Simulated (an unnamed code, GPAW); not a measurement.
# pentane-1,5-dithiol between two Pt chains: relaxation, then transmission at several levels, part 3 of 4

Aim: the conductance of pentane-1,5-dithiol between two Pt chains after relaxation, and whether geometry, basis or functional moves it most.

GPAW 26.7.0 and the unnamed code; unnamed-code plane waves; relaxation of the junction with the lead ends held; PAW set soft_1 (the session's first sound run).

So far. Step 2 (Relaxing the atoms): The relaxation lowered the energy of the cell by 2.26 eV.

## (4) Double-zeta polarised basis

The script solves lead and junction separately, takes H and S in the orbital basis, and joins semi-infinite leads through their self-energies; the dzp basis is the working standard.

This step: GPAW LCAO, PAW setups; Landauer transmission from Green's functions with principal layers (ASE), zero bias (GPAW 26.7.0).

Contents of run.py:

```python
import json
import numpy as np
from ase import Atoms
from ase.transport.calculators import TransportCalculator
from gpaw import GPAW, FermiDirac
from gpaw.lcao.tools import get_lcao_hamiltonian
from scipy.linalg import eigh

# The junction with lead layers at both ends, along the third cell vector
device = Atoms(
    ['Pt', 'Pt', 'Pt', 'Pt', 'Pt', 'Pt', 'Pt', 'Pt', 'S', 'H', 'H', 'C', 'C', 'H', 'H', 'H', 'C', 'H', 'H', 'H', 'C', 'C', 'H', 'H', 'S', 'Pt', 'Pt', 'Pt', 'Pt', 'Pt', 'Pt', 'Pt', 'Pt'],
    positions=[
        [5.98873, 6.21581, 1.20000],
        [5.98873, 6.21581, 3.60000],
        [5.98873, 6.21581, 6.00000],
        [5.98873, 6.21581, 8.40000],
        [5.98873, 6.21581, 10.80000],
        [5.98873, 6.21581, 13.20000],
        [7.45110, 4.96676, 14.59186],
        [6.78056, 3.72225, 16.50972],
        [7.86515, 3.01857, 18.21220],
        [6.74723, 4.78144, 19.47799],
        [8.50982, 4.75334, 19.75227],
        [7.60830, 4.12991, 19.66204],
        [7.40629, 3.25935, 20.90566],
        [6.49650, 2.65323, 20.77381],
        [8.24260, 2.54753, 20.99775],
        [6.48997, 4.82937, 22.08892],
        [7.29170, 4.08062, 22.19694],
        [8.22417, 4.64375, 22.36491],
        [7.79248, 2.43208, 23.51580],
        [6.06376, 2.62948, 23.22652],
        [6.99682, 3.18643, 23.40853],
        [6.86621, 3.97585, 24.71315],
        [7.81247, 4.46397, 24.98601],
        [6.08519, 4.74257, 24.64810],
        [6.44322, 2.79092, 26.06166],
        [5.67927, 3.83178, 27.76607],
        [6.73756, 4.48812, 29.79857],
        [5.98873, 6.21581, 31.24103],
        [5.98873, 6.21581, 33.64103],
        [5.98873, 6.21581, 36.04103],
        [5.98873, 6.21581, 38.44103],
        [5.98873, 6.21581, 40.84103],
        [5.98873, 6.21581, 43.24103]],
    cell=[[11.97745, 0.0, 0.0], [0.0, 12.43161, 0.0], [0.0, 0.0, 44.44103]],
    pbc=True)

# One principal layer of the lead: the first 5 atoms of the device
lead = Atoms(
    ['Pt', 'Pt', 'Pt', 'Pt', 'Pt'],
    positions=[
        [5.98873, 6.21581, 1.20000],
        [5.98873, 6.21581, 3.60000],
        [5.98873, 6.21581, 6.00000],
        [5.98873, 6.21581, 8.40000],
        [5.98873, 6.21581, 10.80000]],
    cell=[[11.97745, 0.0, 0.0], [0.0, 12.43161, 0.0], [0.0, 0.0, 12.0]],
    pbc=True)

settings = dict(mode='lcao', basis='dzp', xc='PBE', h=0.2,
                occupations=FermiDirac(0.1), maxiter=250,
                mixer=dict(beta=0.1, nmaxold=8, weight=100.0),
                convergence=dict(density=0.0001))
energies = np.arange(-2, 2 + 1e-9, 0.025)
eta = 0.0001
n1, n2 = 1, 1
# k and -k transmit alike, so half of the mesh across the current serves
mesh = [(i, j) for i in range(n1) for j in range(n2) if (i, j) <= (-i % n1, -j % n2)]
weights = np.array([1 if (i, j) == (-i % n1, -j % n2) else 2 for i, j in mesh]) / (n1 * n2)

# [... helper functions left out ...]
fermi_lead = ground_state(lead, (1, 1, 10), 'lead.txt')
fermi_device = ground_state(device, (1, 1, 2), 'device.txt')
# [... loop over the mesh left out, but for ...]
        # Shift the lead onto the potential of the device's first layer
        shift = ((H[:, 0, 0] - H0[:, 0, 0]) / S0[0, 0]).real.mean()
# [...]
kT = 8.617333e-5 * 300
bias = [0.1, 0.2, 0.5, 1.0, 1.5, 2.0]
# [... integrals and printing left out ...]
```

On the command line:

```console
$ OMP_NUM_THREADS=1 OPENBLAS_NUM_THREADS=1 python run.py
```

Output:

```text
basis functions: device 573, principal layer 135
Fermi level: lead -5.1504 eV, device -4.7068 eV; lead shifted by -0.0189 eV
largest coupling past the next layer 8.09e-06 eV, largest misfit of the first layer 0.180 eV
  E-E_F (eV)   T (one spin)  [channel counts left out]
    -2.000    1.6086e-02
    -1.975    1.7403e-02
    -1.950    1.9155e-02
    -1.925    2.1645e-02
    -1.900    2.5279e-02
    -1.875    3.0599e-02
    -1.850    3.8225e-02
    -1.825    4.8554e-02
    -1.800    6.1402e-02
    -1.775    7.7713e-02
    -1.750    1.1028e-01
    -1.725    2.5519e-01
    -1.700    5.6960e-01
    -1.675    1.1246e-02
    -1.650    9.5693e-04
    -1.625    3.2500e-04
[...]
1.825    1.1761e-03
     1.850    1.0980e-03
     1.875    1.0288e-03
     1.900    9.6746e-04
     1.925    9.1295e-04
     1.950    8.6452e-04
     1.975    8.2147e-04
     2.000    7.8321e-04
conductance at 300 K: 0.0054813 G0 a cell; thermopower 19.07 uV/K
current from the zero-bias T(E) at 0.1 V: 0.043129 uA
current from the zero-bias T(E) at 0.2 V: 0.088751 uA
current from the zero-bias T(E) at 0.5 V: 0.21236 uA
current from the zero-bias T(E) at 1.0 V: 0.64276 uA
current from the zero-bias T(E) at 1.5 V: 1.0508 uA
current from the zero-bias T(E) at 2.0 V: 1.3959 uA
```

Numbers from this step:

| Property | Result |
| --- | --- |
| conductance | 0.005481 G₀ |
| thermopower | 19.07 μV/K |
| largest coupling past the next principal layer | 8.09e-6 eV |
| largest misfit of the first principal layer | 0.1799 eV |
| shift that aligns the lead | -0.01886 eV |
| basis functions of the junction | 573 |
| basis functions of a principal layer | 135 |
| transmission at the Fermi level (one spin) | 0.005161 |

One spin. Transmission, zone mean against energy, zero at the Fermi level:

```
energy (eV)  transmission, zone mean
    -2.0000                   0.0161
    -1.7500                    0.110
    -1.7000                    0.570
    -1.5000                  0.00357
    -1.2500                   0.0538
    -1.1500                    0.151
    -1.0000                   0.0228
    -0.7500                   0.0118
    -0.5000                   0.0268
    -0.2500                  0.00178
     0.0000                  0.00516
     0.2500                  0.00609
     0.5000                  0.00357
     0.7500                  0.00141
     1.0000                  0.00813
     1.2500                   0.0113
     1.5000                  0.00400
     1.7500                  0.00148
     2.0000                   7.8e-4
```

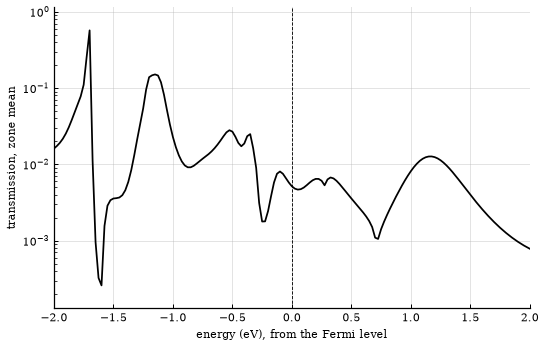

Transmission, zone mean, plotted against energy.

Not self-consistent under bias; the bias window is split evenly. The current through one cell, from the zero-bias transmission by bias:

```
bias (V)  current through one cell, from the zero-bias transmission (μA)
   0.100                                                          0.0431
   0.200                                                          0.0888
   0.500                                                           0.212
   1.000                                                           0.643
   1.500                                                            1.05
   2.000                                                            1.40
```

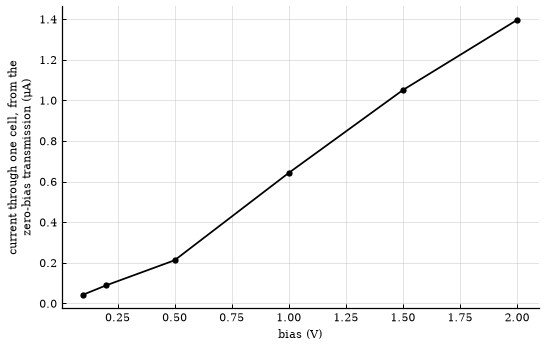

Current through one cell, from the zero-bias transmission against bias.

Table of transmission of the three most open eigenchannels by energy, zero at the Fermi level:

```
energy (eV)  channel 1  channel 2  channel 3
     -2.000     0.0161     5.8e-6     4.1e-9
     -1.800     0.0614     1.1e-5     7.1e-9
     -1.600     2.6e-4     3.0e-6     1.1e-7
     -1.400    0.00457     1.3e-5     1.0e-7
     -1.200      0.139     1.5e-5     3.3e-6
     -1.000     0.0228     4.3e-5     1.1e-5
     -0.800     0.0102     3.4e-5     8.3e-6
     -0.600     0.0204     8.6e-5     4.9e-6
     -0.400     0.0185     2.1e-4     4.7e-7
     -0.200    0.00237     7.4e-5     2.1e-6
      0.000    0.00510     6.1e-5     1.3e-7
      0.200    0.00644     7.3e-6     1.3e-8
      0.400    0.00554     5.1e-7    9.6e-12
      0.600    0.00233     7.2e-8          0
      0.800    0.00217          0          0
      1.000    0.00813          0          0
      1.200     0.0124          0          0
      1.400    0.00636          0          0
      1.600    0.00258          0          0
      1.800    0.00126          0          0
      2.000     7.8e-4          0          0
```

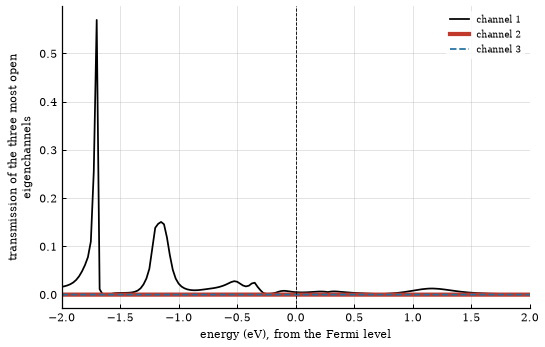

Transmission of the three most open eigenchannels against energy.

Couplings past the next layer reach 8.1e-6 eV, small enough to drop; the matrix elements of the cell's first layer differ from the bulk lead's by up to 0.18 eV. That layer keeps its own values in the calculation, and only beyond it is the lead taken as perfect. The Fermi levels of lead and junction count from different zeros of potential, one for each periodic cell; with both set to zero, the small remaining shift is what aligns them. Without spin-orbit coupling, which is large for these atoms, channel counts and T are those of the scalar-relativistic bands. By hand: G = 0.005481 × 77.48 μS = 0.425 μS, a resistance of 2355 kΩ; at 0.1 V a linear junction would pass 0.0425 μA, and the integral over the bias window gives 0.0431 μA. Mott's formula, S = -(π²/3)(k_B²T/e) d ln T/dE, has the prefactor 7.33 μV/K·eV at 300 K; T = 0.005762 at -0.025 eV and 0.004803 at 0.025 eV give a slope of -3.64 per eV and S = 26.7 μV/K, beside 19.1 μV/K from the thermal integral, which interpolates the same grid.

## (5) GPAW, szp: basis = "szp(dzp)"

One radial function a shell plus polarisation makes the matrices smaller; the question is what that costs.

Edit run.py of step 4 so:

```diff
@@ -60,3 +60,3 @@
 
-settings = dict(mode='lcao', basis='dzp', xc='PBE', h=0.2,
+settings = dict(mode='lcao', basis='szp(dzp)', xc='PBE', h=0.2,
                 occupations=FermiDirac(0.1), maxiter=250,
```

Output:

```text
basis functions: device 343, principal layer 75
Fermi level: lead -5.2792 eV, device -4.9191 eV; lead shifted by -0.0211 eV
largest coupling past the next layer 8.13e-06 eV, largest misfit of the first layer 0.186 eV
  E-E_F (eV)   T (one spin)  [channel counts left out]
    -2.000    8.4583e-03
    -1.975    9.0945e-03
    -1.950    9.8572e-03
    -1.925    1.0841e-02
    -1.900    1.2156e-02
    -1.875    1.3924e-02
    -1.850    1.6268e-02
    -1.825    1.9260e-02
    -1.800    2.2833e-02
    -1.775    2.6756e-02
    -1.750    3.1095e-02
    -1.725    3.7736e-02
    -1.700    5.5060e-02
    -1.675    1.2458e-01
    -1.650    2.4962e-01
    -1.625    2.3708e-02
[...]
1.825    1.4312e-03
     1.850    1.3404e-03
     1.875    1.2595e-03
     1.900    1.1875e-03
     1.925    1.1234e-03
     1.950    1.0662e-03
     1.975    1.0153e-03
     2.000    9.6995e-04
conductance at 300 K: 0.0028205 G0 a cell; thermopower 4.891 uV/K
current from the zero-bias T(E) at 0.1 V: 0.022139 uA
current from the zero-bias T(E) at 0.2 V: 0.045468 uA
current from the zero-bias T(E) at 0.5 V: 0.11803 uA
current from the zero-bias T(E) at 1.0 V: 0.36894 uA
current from the zero-bias T(E) at 1.5 V: 0.55121 uA
current from the zero-bias T(E) at 2.0 V: 0.71332 uA
```

This step gave:

* conductance: 0.002821 G₀
* thermopower: 4.891 μV/K
* largest coupling past the next principal layer: 8.13e-6 eV
* largest misfit of the first principal layer: 0.1856 eV
* shift that aligns the lead: -0.02107 eV
* basis functions of the junction: 343
* basis functions of a principal layer: 75
* transmission at the Fermi level (one spin): 0.002687

One spin. Table of transmission, zone mean by energy, zero at the Fermi level:

```
energy (eV)  transmission, zone mean
    -2.0000                  0.00846
    -1.7500                   0.0311
    -1.6500                    0.250
    -1.5000                   4.2e-5
    -1.2500                   0.0384
    -1.2000                    0.128
    -1.0000                  0.00652
    -0.7500                  0.00514
    -0.5000                   0.0119
    -0.2500                  0.00129
     0.0000                  0.00269
     0.2500                  0.00392
     0.5000                  0.00210
     0.7500                  0.00126
     1.0000                  0.00581
     1.2500                  0.00976
     1.5000                  0.00443
     1.7500                  0.00178
     2.0000                   9.7e-4
```

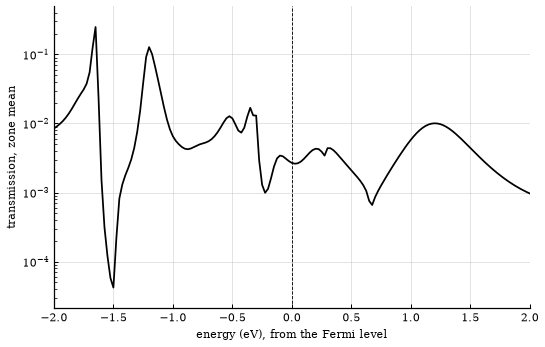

Transmission, zone mean against energy.

Not self-consistent under bias; the bias window is split evenly. The current through one cell, from the zero-bias transmission by bias:

```
bias (V)  current through one cell, from the zero-bias transmission (μA)
   0.100                                                          0.0221
   0.200                                                          0.0455
   0.500                                                           0.118
   1.000                                                           0.369
   1.500                                                           0.551
   2.000                                                           0.713
```

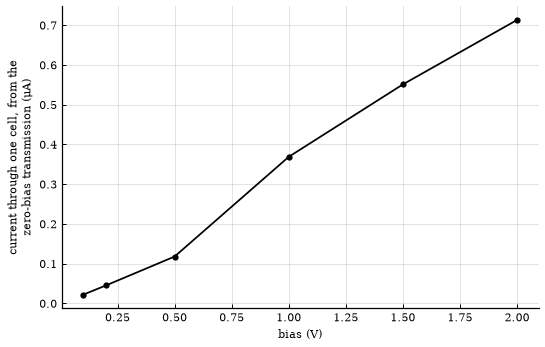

Current through one cell, from the zero-bias transmission, plotted against bias.

The transmission of the three most open eigenchannels by energy, zero at the Fermi level:

```
energy (eV)  channel 1  channel 2  channel 3
     -2.000    0.00844     1.9e-5     2.8e-9
     -1.500     4.2e-5     2.0e-7     9.5e-8
     -1.000    0.00649     2.2e-5     1.3e-6
     -0.500     0.0117     1.3e-4     1.6e-6
      0.000    0.00261     8.0e-5     2.2e-7
      0.500    0.00210     1.2e-7          0
      1.000    0.00581          0          0
      1.500    0.00443          0          0
      2.000     9.7e-4          0          0
```

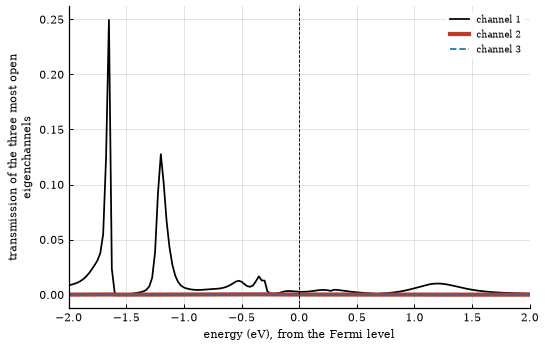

Transmission of the three most open eigenchannels against energy.

The conductance, 0.00282 G₀, lies 49 % below that of the dzp run.

## (6) Minimal basis

The minimal basis is the cheapest rung: no second zeta and no polarisation.

Edit run.py of step 5 so:

```diff
@@ -60,3 +60,3 @@
 
-settings = dict(mode='lcao', basis='szp(dzp)', xc='PBE', h=0.2,
+settings = dict(mode='lcao', basis='sz(dzp)', xc='PBE', h=0.2,
                 occupations=FermiDirac(0.1), maxiter=250,
```

Output:

```text
basis functions: device 230, principal layer 60
Fermi level: lead -5.3053 eV, device -4.9739 eV; lead shifted by -0.0197 eV
largest coupling past the next layer 8.11e-06 eV, largest misfit of the first layer 0.172 eV
  E-E_F (eV)   T (one spin)  [channel counts left out]
    -2.000    5.4965e-03
    -1.975    6.0827e-03
    -1.950    6.8264e-03
[...]
1.975    7.6704e-04
     2.000    7.3383e-04
conductance at 300 K: 0.0022178 G0 a cell; thermopower 8.594 uV/K
current from the zero-bias T(E) at 0.1 V: 0.017477 uA
current from the zero-bias T(E) at 0.2 V: 0.036136 uA
current from the zero-bias T(E) at 0.5 V: 0.090927 uA
current from the zero-bias T(E) at 1.0 V: 0.2556 uA
current from the zero-bias T(E) at 1.5 V: 0.38603 uA
current from the zero-bias T(E) at 2.0 V: 0.55526 uA
```

This step gave:

| Quantity | Value |
| --- | --- |
| conductance | 0.002218 G₀ |
| thermopower | 8.594 μV/K |
| largest coupling past the next principal layer | 8.11e-6 eV |
| largest misfit of the first principal layer | 0.1716 eV |
| shift that aligns the lead | -0.01968 eV |
| basis functions of the junction | 230 |
| basis functions of a principal layer | 60 |
| transmission at the Fermi level (one spin) | 0.002079 |

One spin. The transmission, zone mean by energy, zero at the Fermi level:

```
energy (eV)  transmission, zone mean
     -2.000                  0.00550
     -1.800                   0.0220
     -1.700                    0.252
     -1.600                   9.5e-5
     -1.400                   6.2e-4
     -1.200                   0.0169
     -1.100                   0.0516
     -1.000                   0.0137
     -0.800                  0.00357
     -0.600                  0.00623
     -0.400                  0.00526
     -0.200                   7.3e-4
      0.000                  0.00208
      0.200                  0.00326
      0.400                  0.00227
      0.600                   8.0e-4
      0.800                  0.00140
      1.000                  0.00453
      1.200                  0.00754
      1.400                  0.00478
      1.600                  0.00220
      1.800                  0.00115
      2.000                   7.3e-4
```

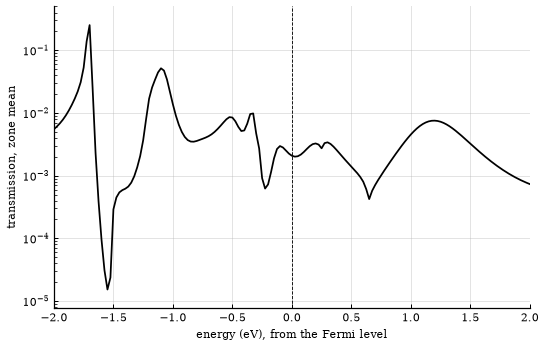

Transmission, zone mean, plotted against energy.

The conductance, 0.00222 G₀, lies 60 % below that of the dzp run.

## (7) revPBE in the dzp basis: xc = "revPBE"

Back in the dzp basis, the functional changes from PBE to revPBE, to set the spread between functionals beside that between bases.

Edit run.py of step 6 so:

```diff
@@ -60,3 +60,3 @@
 
-settings = dict(mode='lcao', basis='sz(dzp)', xc='PBE', h=0.2,
+settings = dict(mode='lcao', basis='dzp', xc='revPBE', h=0.2,
                 occupations=FermiDirac(0.1), maxiter=250,
```

Output:

```text
basis functions: device 573, principal layer 135
Fermi level: lead -5.0521 eV, device -4.6156 eV; lead shifted by -0.0191 eV
largest coupling past the next layer 8.03e-06 eV, largest misfit of the first layer 0.175 eV
  E-E_F (eV)   T (one spin)  [channel counts left out]
    -2.000    1.5840e-02
    -1.975    1.7080e-02
    -1.950    1.8707e-02
[...]
1.975    8.6413e-04
     2.000    8.2120e-04
conductance at 300 K: 0.0054447 G0 a cell; thermopower 18.67 uV/K
current from the zero-bias T(E) at 0.1 V: 0.042855 uA
current from the zero-bias T(E) at 0.2 V: 0.088348 uA
current from the zero-bias T(E) at 0.5 V: 0.21278 uA
current from the zero-bias T(E) at 1.0 V: 0.64216 uA
current from the zero-bias T(E) at 1.5 V: 1.0491 uA
current from the zero-bias T(E) at 2.0 V: 1.3781 uA
```

Numbers from this step:

```yaml
conductance: 0.005445 G₀
thermopower: 18.67 μV/K
largest_coupling_past_the_next_principal_layer: 8.03e-6 eV
largest_misfit_of_the_first_principal_layer: 0.1749 eV
shift_that_aligns_the_lead: -0.01914 eV
basis_functions_of_the_junction: 573
basis_functions_of_a_principal_layer: 135
transmission_at_the_fermi_level_one_spin: 0.005127
```

One spin. The transmission, zone mean by energy, zero at the Fermi level:

```
energy (eV)  transmission, zone mean
    -2.0000                   0.0158
    -1.7500                   0.0857
    -1.7000                    0.592
    -1.5000                  0.00343
    -1.2500                   0.0668
    -1.1750                    0.152
    -1.0000                   0.0209
    -0.7500                   0.0118
    -0.5000                   0.0257
    -0.2500                  0.00166
     0.0000                  0.00513
     0.2500                  0.00614
     0.5000                  0.00359
     0.7500                  0.00137
     1.0000                  0.00747
     1.2500                   0.0117
     1.5000                  0.00441
     1.7500                  0.00160
     2.0000                   8.2e-4
```

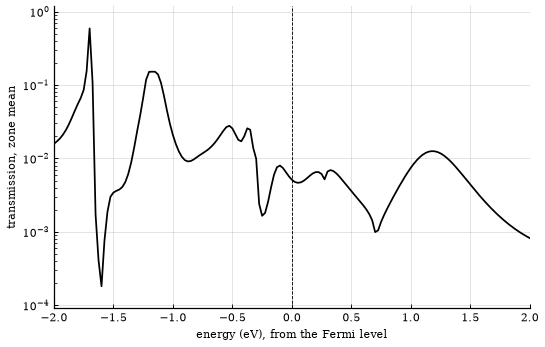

Transmission, zone mean against energy.

The conductance, 0.00544 G₀, lies 0.7 % below that of the dzp run.

[end of part 3 of 4]

[Logs are printed without paths, hosts, clocks, repeated set-up lines and the standing remarks that a program may print on its own settings, such as how far it seeks lower states.]

[Hosts, paths, dates, database ids (printed as entryN), source tags and the programs' standing remarks are cut or masked in the printed files.]
